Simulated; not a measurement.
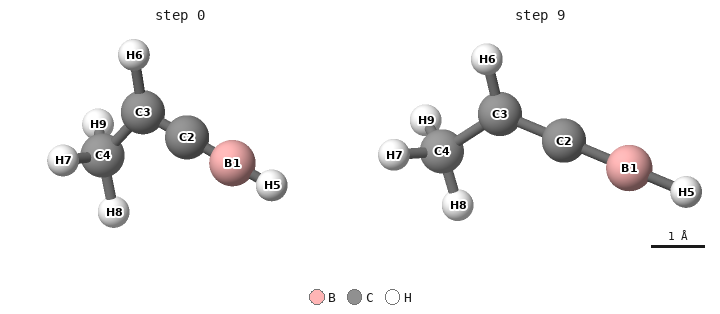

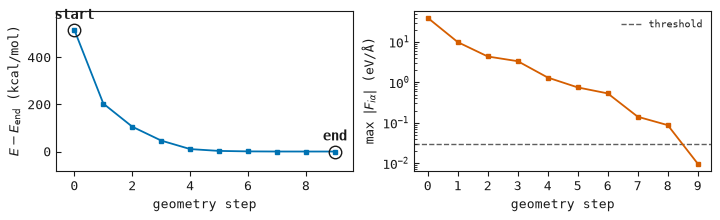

First and last geometry of a relaxation of C$_{3}$H$_{5}$B, with the history of the run. The picture is a ball-and-stick view, seen from a free direction.



Level of theory: RKS PBE-D4/def2-SVP.

Input
```yaml
crystal:
  periodic: [false, false, false]
  atoms:
    - {symbol: B, position_ang: [-0.510970, 1.237176, -1.012736]}
    - {symbol: C, position_ang: [0.071873, 0.675484, -0.433037]}
    - {symbol: C, position_ang: [0.639756, 0.126345, 0.133481]}
    - {symbol: C, position_ang: [-0.106452, -0.849295, 0.538625]}
    - {symbol: H, position_ang: [-1.014314, 1.725297, -1.515322]}
    - {symbol: H, position_ang: [1.753849, 0.389810, 0.336872]}
    - {symbol: H, position_ang: [0.444919, -1.627603, 0.066706]}
    - {symbol: H, position_ang: [-1.207685, -1.070049, 0.311282]}
    - {symbol: H, position_ang: [-0.070977, -0.607164, 1.574128]}
basis:
  gaussian: {orbitals: def2-SVP}
hamiltonian: {xc: pbe, dispersion: d4}
relax: {f_tol: 0.03, max_steps: 250}
```

Run as
```bash
dft run in.yaml --threads 2 --pin off --events-out ev --progress --plain --max-ram 4352MiB
```

> Read the history and describe the run.

It converged. The energy falls by 516.0 kcal/mol in 9 geometry steps. The largest force component goes from 39 to 0.0097 eV/Å. H5 moves most after the best rigid fit: 1.10 Å. Largest moves by element: H 1.10 Å, B 0.75 Å, C 0.42 Å. Among the contacts that change: B1–C3 1.968 → 2.712 Å, C2–C4 1.817 → 2.530 Å, B1–C2 0.996 → 1.371 Å, C2–C3 0.972 → 1.341 Å. Among the angles between lasting bonds that change: C2–C3–C4 105.8° → 126.0°, H7–C4–H9 125.5° → 105.6°, C3–C4–H8 129.6° → 112.0°.

| step | E − E(0), kcal/mol | largest force component, eV/Å |
| --- | --- | --- |
| 0 | 0.00 | 39.2764 |
| 1 | -312.51 | 9.8604 |
| 2 | -410.57 | 4.3551 |
| 3 | -469.50 | 3.3320 |
| 4 | -505.57 | 1.3118 |
| 5 | -513.36 | 0.7483 |
| 6 | -515.36 | 0.5320 |
| 7 | -515.89 | 0.1408 |
| 8 | -515.96 | 0.0873 |
| 9 | -515.97 | 0.0097 |

The run behind this (9 atoms in its input) took 4.6 s on 2 threads of AMD EPYC 9B45. The host was shared with other jobs. The program was a development build.
